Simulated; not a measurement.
System: HfTl$_{2}$S$_{3}$, space group P2_1/m, 12 atoms in the cell, a structure borrowed from another compound.

Space group P2_1/m (No. 11). a = 7.993 Å, b = 3.802 Å, c = 10.376 Å, α = 90.00°, β = 97.48°, γ = 90.00°
| atom | site | symmetry | x | y | z |
| --- | --- | --- | --- | --- | --- |
| Tl | 2e | m | 0.0637 | 0.2500 | 0.6603 |
| Tl | 2e | m | 0.7501 | 0.2500 | 0.0023 |
| Hf | 2e | m | 0.4111 | 0.2500 | 0.3355 |
| S | 2e | m | 0.1362 | 0.2500 | 0.1927 |
| S | 2e | m | 0.4565 | 0.2500 | 0.7868 |
| S | 2e | m | 0.6888 | 0.2500 | 0.5151 |

Level of theory: DFT with PBEsol, PAW plane waves, no spin polarisation, 4×7×3 k mesh, 420 eV cutoff, Fermi-Dirac smearing of 0.1 eV.

What does the calculation give for the electronic structure? The path is Γ–Z–D–B–Γ–A–E–Z–C2–Y2–Γ.

A semiconductor. The gap along this path is 0.86 eV and indirect, from the valence-band top at A to the conduction-band bottom at E; the smallest direct gap is 0.93 eV, at A. The top valence level at A is a single band, not degenerate (spin aside). The direct gaps are 2.06 eV at E, 2.08 eV at D and 0.93 eV at A.

The structure was built from a prototype or by substitution, so it need not be a known phase. The atoms aren't at rest in this cell (largest force 0.5 eV/Å), so the relaxed material can differ. Spin-orbit coupling is left out, which matters for Tl and Hf.

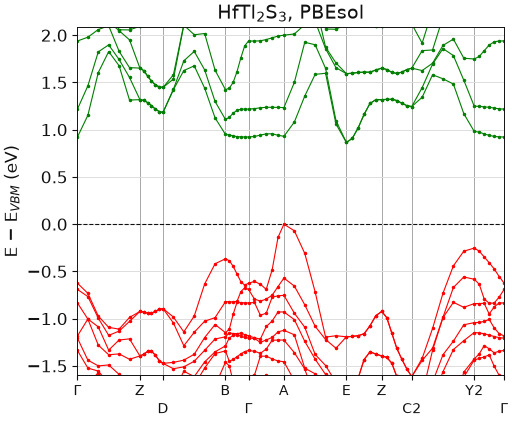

Band structure. Energies are counted from the top of the valence band. The path runs straight from each named point to the next. The path has few k points, so lines between them are rough.

Run time: the run behind this (12 atoms in its input) took 1.7 min of wall time on one thread (processor not recorded). The program was a development build.
